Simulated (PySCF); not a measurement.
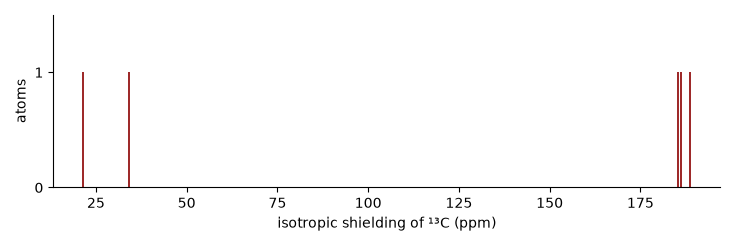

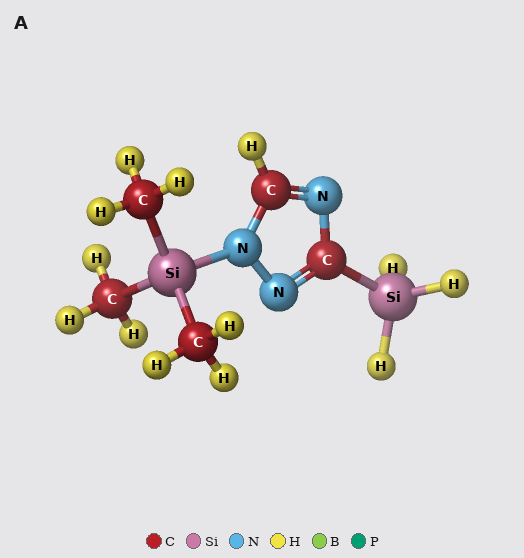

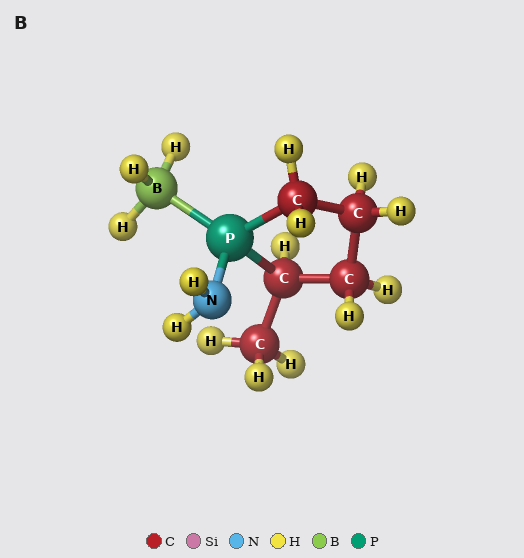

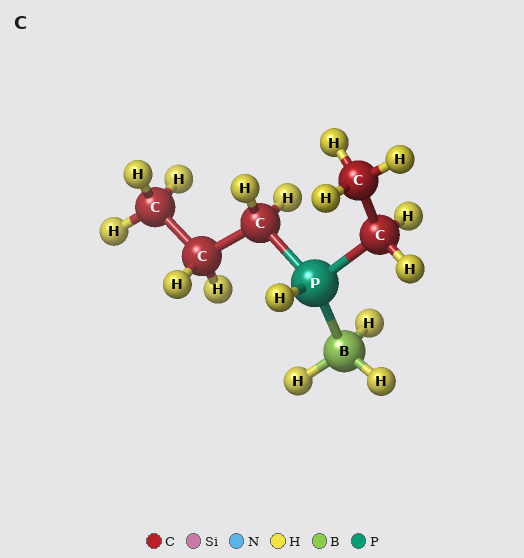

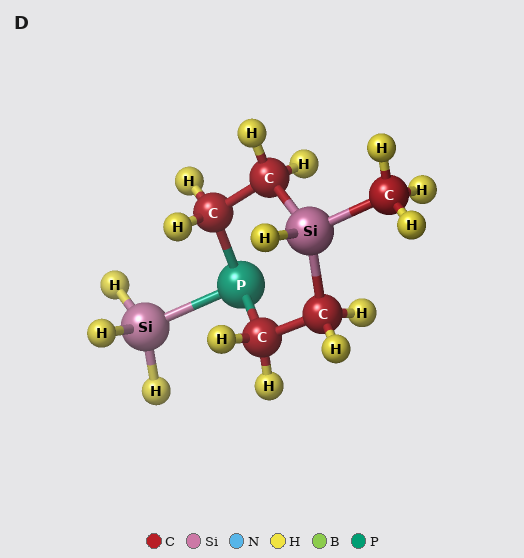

The sticks are computed shieldings of one of the molecules, for one fixed geometry (GFN2-xTB) with near-equal lines merged to their mean. Low shielding means a high chemical shift. Method: GIAO PBE0/pcSseg-1 NMR shielding, non-relativistic, gas phase (PySCF 2.14.0).

> Which molecule gives this pattern?

A, `C[Si](C)(C)n1cnc([SiH3])n1`. Its 5 C atoms give lines at 21.6, 34.1, 185.5, 186.3, 188.7 ppm.

The geometry is semi-empirical. Around B, P, Si such bond lengths and angles can be off by a tenth of an ångström or more and by several degrees, and values that hang on the shape move with them.

Time and hardware: 4 timed runs behind this (PBE0/pcSseg-1 NMR shielding; inputs of 23 atoms) took 87 s to 2.9 min of wall time each, on one thread (processor not recorded).
